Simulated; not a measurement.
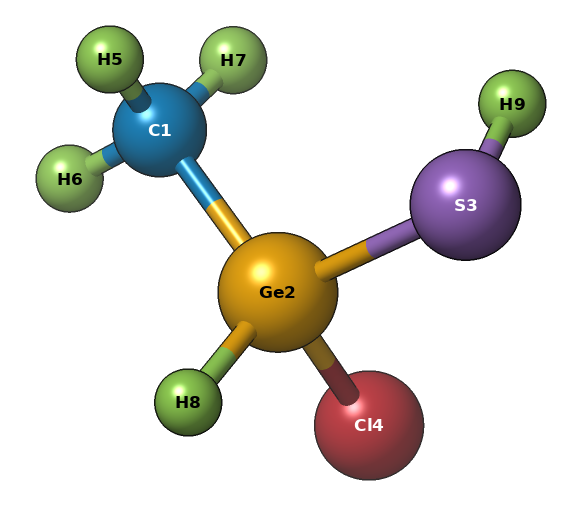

Computed geometry: PBE0-D4/def2-TZVP optimisation.

Describe the coordination of atom 1.

C1 has 4 neighbours (Ge2 at 1.94, H5 at 1.09, H6 at 1.09, H7 at 1.09 Å); the arrangement is tetrahedral.

What is the geometry at S3?

S3 has 2 neighbours (Ge2 at 2.21, H9 at 1.34 Å); the arrangement is bent.

Describe the coordination of atom 2.

Ge2 has 4 neighbours (C1 at 1.94, S3 at 2.21, Cl4 at 2.17, H8 at 1.53 Å); the arrangement is tetrahedral.

Cost: the PBE0-D4/def2-TZVP relaxation behind this (9 atoms in its input) took 9 s of wall time on one NVIDIA H100 GPU, with 2 threads of AMD EPYC 7R13. The host and GPU were shared, and the program was a development build.
